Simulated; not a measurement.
YOs$_{2}$Si$_{2}$: single-point calculation

System: YOs$_{2}$Si$_{2}$ (I4/mmm, 5 atoms in the cell).
Method: DFT, LDA, plane waves, PAW, no spin polarisation.

The structure was built on a prototype by a generator; it need not be a known phase. Figures and captions count atoms from 1; the log counts them from 0 in places.

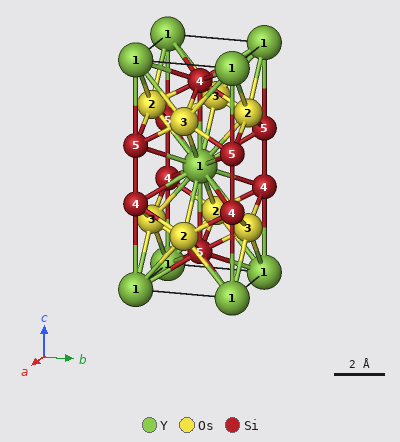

**Figure 1.** The structure (ball-and-stick view of the cell 2 times as large as that of the calculation, set on its symmetry axes, seen slightly off an axis; atoms are numbered from 1 in the order of the input).

The input
```yaml
crystal:
  lattice:
    - [-2.0679653096, 2.0679653096, 4.8441703161]
    - [2.0679653096, -2.0679653096, 4.8441703161]
    - [2.0679653096, 2.0679653096, -4.8441703161]
  atoms:
    - { symbol: "Y", position: [0.0, 0.0, 0.0] }
    - { symbol: Os, position: [0.75, 0.25, 0.5] }
    - { symbol: Os, position: [0.25, 0.75, 0.5] }
    - { symbol: Si, position: [0.3725676093, 0.3725676093, 0.0] }
    - { symbol: Si, position: [0.6274323907, 0.6274323907, 0.0] }
basis:
  ecutwfc: "300 eV"
  ecutrho_ratio: 4
kpoints:
  mp_grid: { grid: [10, 10, 10], shift: [0.5, 0.5, 0.5] }
hamiltonian:
  xc: lda
scf:
  occupations: { method: gaussian, width: 0.05 }
output:
  forces: true
  stress: true
  write_density: true
  write_potential: true
  elf: true
  volumetric_format: npy
```

Run as:
```bash
dft run input.yaml --threads 8 --pin off --max-ram 15360MiB --backend cpu --events-out ev --progress --plain --runs-dir out
```

What the program printed
```
Warning: basis.ecutwfc = 300 eV is below the records' recommended 420 eV, and the density's cutoff is lower with it unless basis.ecutrho_ratio is high enough to keep the records' density cutoff: compare with a run at a higher cutoff
Warning: basis.ecutrho_ratio = 4 (ecutrho = 1200 eV) is below the records' recommended 1680 eV
Engine: dft, aarch64-unknown-linux-gnu
Pseudopotentials: kind: paw
Pseudopotential: Y, paw, valence charge 11, recommended cutoff 420 eV (normal), Y.paw
Pseudopotential: Os, paw, valence charge 16, recommended cutoff 420 eV (normal), Os.paw
Pseudopotential: Si, paw, valence charge 4, recommended cutoff 420 eV (normal), Si.paw
Functional definition: SPW92
  exchange = slater_x
  correlation = pw_c
Crystal: 5 atoms, lattice volume = 82.864 Å³
Basis set: ecut = 300 eV, 973 PW (Γ)
Bands: 31, of which v1, the nominal top of the filled ones, is band 26 counted from 1 (25 counted from 0)
Symmetry: 16 space group operations
Space group: I4/mmm (ITA 139), of the structure as read, at distance tolerance 4.4e-5 Å
k-points: 99 of 1000
Non-local potential: Y, projectors of the file, l = 0: 3, l = 1: 2, l = 2: 2, l = 3: 1
Non-local potential: Os, projectors of the file, l = 0: 3, l = 1: 2, l = 2: 2, l = 3: 1
Non-local potential: Si, projectors of the file, l = 0: 2, l = 1: 2, l = 2: 2
PAW form: soft (Blöchl's): semilocal exchange-correlation on the pseudo side does not see the compensation charge
PAW frozen core: Y, regenerated for the run's functional, and the local potential with it (the file was generated under x = pbe(κ = 0.804, μ = 0.2195149727645171), c = pbe(β = 0.06672455060314922))
PAW frozen core: Os, regenerated for the run's functional, and the local potential with it (the file was generated under x = pbe(κ = 0.804, μ = 0.2195149727645171), c = pbe(β = 0.06672455060314922))
PAW frozen core: Si, regenerated for the run's functional, and the local potential with it (the file was generated under x = pbe(κ = 0.804, μ = 0.2195149727645171), c = pbe(β = 0.06672455060314922))
PAW one-centre angular grid: Y, 590 points (default); XC on 64 Gauss nodes
PAW one-centre angular grid: Os, 590 points (default); XC on 64 Gauss nodes
PAW one-centre angular grid: Si, 110 points (default); XC on 64 Gauss nodes
Initial density: superposition of atomic densities (neutral atoms: chi_scale 0, normalization atom), corrected by the library's trained network
Initial wavefunctions: pseudopotential atomic-orbital guess
Functional: x = slater, c = lda
SCF iter   1: F=—  HF=-27203.197253 eV  |F-HF|=—  |Δ(HF+E_count)|=         —  Δρ=6.18e-3  dr2=1.20e-2  ethr=1.77e-3  ⟨swp⟩=5.9  Hψ=12430  notcnv=0
preconditioner: auto → Kerker (q_TF=auto, 2.516 Å⁻¹)  [metal: Δε(μ)=0.008 eV  Ē_g=9.554 eV  σ=0.050 eV  W_gap=0.09  n_scr=30 (ndim 8)  ℏωp=23.4 eV  f_vac=0.000  D(μ)=3.03/eV (n_scr^D=30)]
SCF iter   2: F=—  HF=-27203.195790 eV  |F-HF|=—  |Δ(HF+E_count)|=   1.46e-3  Δρ=3.40e-3  dr2=4.28e-3  ethr=2.35e-5  ⟨swp⟩=1.8  Hψ=4171  notcnv=0
SCF iter   3: F=—  HF=-27203.194883 eV  |F-HF|=—  |Δ(HF+E_count)|=   9.07e-4  Δρ=2.98e-4  dr2=9.41e-5  ethr=8.39e-6  ⟨swp⟩=2.1  Hψ=5461  notcnv=0
SCF iter   4: F=—  HF=-27203.194866 eV  |F-HF|=—  |Δ(HF+E_count)|=   1.72e-5  Δρ=8.79e-5  dr2=1.03e-5  ethr=1.84e-7  ⟨swp⟩=2.0  Hψ=3966  notcnv=0
SCF iter   5: F=—  HF=-27203.194864 eV  |F-HF|=—  |Δ(HF+E_count)|=   2.11e-6  Δρ=2.37e-5  dr2=8.35e-7  ethr=2.03e-8  ⟨swp⟩=2.1  Hψ=3705  notcnv=0
SCF iter   6: F=-27203.194864 eV  HF=-27203.194864 eV  |F-HF|=1.11e-8  |Δ(HF+E_count)|=   2.57e-7  Δρ=4.79e-6  dr2=2.33e-8  ethr=1.96e-10  ⟨swp⟩=11.5  Hψ=20494  notcnv=0
SCF 1 converged in 6 iterations: F = -27203.194864 eV  dr2 = 2.33e-8
  greatest PAW one-centre occupation: 0.999 electrons in one spin orbital (limit 2), on the Os atom at site 2 (counted from 0), in its partial waves of l = 0
SCF converged after 6 iterations
Free energy (F): -27203.194864 eV
Harris-Foulkes:  -27203.194864 eV  (|F-HF|=1.11e-8)
Internal energy: -27203.191196 eV  (E = F + TS)
E sigma→0 (E₀):  -27203.193030 eV
Entropy (-TS):   -0.003668 eV (-0.734 meV/atom)
Fermi energy:    15.361792 eV
--- Per-component energies (eV) ---
  E_band       = -413.278279
  E_kinetic    = 1525.114650
  E_local      = -3570.481272  (includes V_loc(G=0)·N_el)
  E_nonlocal   = 116.153363
  E_hartree    = 1439.367751
  E_xc         = -816.960004
  E_vxc        = -867.748509  (∫ρ·V_xc dr)
  E_paw        = -21192.469159  (= ΣΔE_a)
  E_vpaw       = -495.053103  (= ΣTr[D̂ρ^β])
  E_aug_tail   = 0.001112  (compensation charges beyond the density's cutoff)
  E_ewald      = -4705.141353
  E_core_change = 1.223715  (= ΣΔE_core)
  E_smearing   = -0.003668  (= −TS)
  E_closure    = 0.000000  (closes the sum)
  Σ components = -27203.194864   (vs F -27203.194864, Δ=0.00e0)
--- Forces (eV/Å), atoms counted from 1 ---
  atom   1  Y      0.00000000     0.00000000    -0.00000000
  atom   2  Os     0.00000000     0.00000000     0.00000000
  atom   3  Os     0.00000000     0.00000000     0.00000000
  atom   4  Si     0.00000000    -0.00000000    -0.16736561
  atom   5  Si    -0.00000000    -0.00000000     0.16736561
  max |Σ_I F_I| component: 1.39e-17 eV/Å
--- Stress (GPa, compression-positive) ---
       -5.766029       0.000000       0.000000
        0.000000      -5.766029       0.000000
       -0.000000      -0.000000      -5.073693
  P = ⅓ Tr σ = -5.5353 GPa (-55.353 kbar)
--- Band table (eV; the first three rows and the last of 99) ---
  k-point 0: bands = ["-70.1146", "-70.0933", "-29.6948", "-29.6657", "-29.4698", "-29.4381", "-29.4221", "-29.3696", "-26.7008", "-6.7942", "-6.7909", "-6.7090", "4.4489", "7.6007", "9.3357", "10.7091", "11.1809", "11.3302", "12.5886", "12.9017", "14.0093", "14.2133", "14.5482", "14.9429", "14.9902", "15.2131", "15.6304", "17.3601", "17.7653", "18.9359", "19.1465"]
  k-point 1: bands = ["-70.1117", "-70.0963", "-29.7016", "-29.5977", "-29.5411", "-29.4330", "-29.4138", "-29.3764", "-26.6985", "-6.8184", "-6.8090", "-6.7061", "4.9830", "7.8266", "9.5035", "10.5139", "11.5147", "11.6206", "11.7183", "12.1827", "14.0958", "14.2200", "14.4619", "14.7306", "14.7880", "14.8177", "15.3700", "16.8170", "17.9297", "19.0451", "19.8078"]
  k-point 2: bands = ["-70.1080", "-70.0999", "-29.7120", "-29.6292", "-29.5120", "-29.4260", "-29.4051", "-29.3853", "-26.6957", "-6.8444", "-6.8313", "-6.7028", "5.6555", "8.0757", "9.2129", "10.3581", "11.1062", "11.9493", "12.0543", "12.1452", "13.6372", "13.7374", "14.3267", "14.3736", "14.5625", "14.8379", "15.2794", "17.0970", "18.0350", "19.0950", "19.9050"]
  k-point 98: bands = ["-70.1152", "-70.0928", "-29.6856", "-29.6854", "-29.4483", "-29.4461", "-29.4276", "-29.3685", "-26.6968", "-6.7900", "-6.7793", "-6.7360", "5.5332", "5.9150", "9.5768", "11.0244", "11.0404", "11.2486", "12.1978", "12.4248", "12.8694", "13.2801", "15.2382", "15.6155", "15.7778", "16.7737", "17.5460", "18.0684", "18.3559", "18.7923", "19.1823"]
```

File rho_z.tsv
```
# z_ang	rho[e/angstrom^3]
# format = dft-planar-average/11
# lattice	-2.067965310	2.067965310	4.844170316
# lattice	2.067965310	-2.067965310	4.844170316
# lattice	2.067965310	2.067965310	-4.844170316
# sites	5
# site	39	0.000000000	0.000000000	0.000000000
# site	76	0.000000000	2.067965310	2.422085158
# site	76	2.067965310	0.000000000	2.422085158
# site	14	0.000000000	0.000000000	3.609561907
# site	14	0.000000000	0.000000000	6.078778725
0.000000	4.711581e-1
0.176829	4.702329e-1
0.353658	4.669462e-1
0.530487	4.604084e-1
0.707316	4.506955e-1
0.884145	4.400946e-1
1.060974	4.340495e-1
1.237803	4.411375e-1
1.414632	4.706885e-1
1.591461	5.281761e-1
1.768290	6.112280e-1
1.945119	7.092730e-1
2.121948	8.071095e-1
2.298777	8.903262e-1
2.475606	9.499721e-1
2.652435	9.840818e-1
2.829264	9.949243e-1
3.006093	9.840818e-1
3.182922	9.499721e-1
3.359751	8.903262e-1
3.536580	8.071095e-1
3.713409	7.092730e-1
3.890238	6.112280e-1
4.067068	5.281761e-1
4.243897	4.706885e-1
4.420726	4.411375e-1
4.597555	4.340495e-1
4.774384	4.400946e-1
4.951213	4.506955e-1
5.128042	4.604084e-1
5.304871	4.669462e-1
5.481700	4.702329e-1
```

File v_z.tsv
```
# z_ang	v_es[eV]	v_tot[eV]
# format = dft-planar-average/11
# xc	lda
# density_cutoff_ev	1200
# datasets	Y=:simpson_from_first_knot:soft:shift=-1529426	Os=:simpson_from_first_knot:soft:shift=-1849716	Si=:simpson_from_first_knot:soft:shift=-1875348
# lattice	-2.067965310	2.067965310	4.844170316
# lattice	2.067965310	-2.067965310	4.844170316
# lattice	2.067965310	2.067965310	-4.844170316
# sites	5
# site	39	0.000000000	0.000000000	0.000000000
# site	76	0.000000000	2.067965310	2.422085158
# site	76	2.067965310	0.000000000	2.422085158
# site	14	0.000000000	0.000000000	3.609561907
# site	14	0.000000000	0.000000000	6.078778725
0.000000	2.921687e0	-9.498475e0
0.176829	3.073657e0	-9.322231e0
0.353658	3.519522e0	-8.804340e0
0.530487	4.227008e0	-7.982617e0
0.707316	5.131596e0	-6.938502e0
0.884145	6.113922e0	-5.822190e0
1.060974	7.033350e0	-4.810656e0
1.237803	7.774868e0	-4.044835e0
1.414632	8.247227e0	-3.620974e0
1.591461	8.399088e0	-3.577312e0
1.768290	8.259963e0	-3.863122e0
1.945119	7.939365e0	-4.346070e0
2.121948	7.541454e0	-4.899340e0
2.298777	7.142220e0	-5.427330e0
2.475606	6.806717e0	-5.853560e0
2.652435	6.581292e0	-6.130369e0
2.829264	6.502239e0	-6.225701e0
3.006093	6.581292e0	-6.130369e0
3.182922	6.806717e0	-5.853560e0
3.359751	7.142220e0	-5.427330e0
3.536580	7.541454e0	-4.899340e0
3.713409	7.939365e0	-4.346070e0
3.890238	8.259963e0	-3.863122e0
4.067068	8.399088e0	-3.577312e0
4.243897	8.247227e0	-3.620974e0
4.420726	7.774868e0	-4.044835e0
4.597555	7.033350e0	-4.810656e0
4.774384	6.113922e0	-5.822190e0
4.951213	5.131596e0	-6.938502e0
5.128042	4.227008e0	-7.982617e0
5.304871	3.519522e0	-8.804340e0
5.481700	3.073657e0	-9.322231e0
```

Summary

| quantity | value |
| --- | --- |
| outcome | converged |
| space group (tolerance 0.01 Å) | I4/mmm (139) |
| electrons treated | 51 |
| free energy | −27203.1949 eV |
| Fermi energy | 15.362 eV |
| pressure | −5.54 GPa |
| largest force (length of the vector) | 0.167 eV/Å |
| hardware | 8 threads of Arm Neoverse N1, 24 GiB of memory available, shared host |
| wall time | 2.9 s (CPU time 21 s) |
| peak memory | 0.48 GiB |

Notes

Settings chosen away from the usual ones: hamiltonian.xc = "lda", kpoints.mp_grid.shift = [0.5, 0.5, 0.5], basis.ecutwfc = "300 eV". These settings are looser than, or depart from, a standard set-up, so the numbers are not reference values for this system. The program warns: the cutoff is below the recommended one. Spin–orbit coupling is left out, which matters for Os.
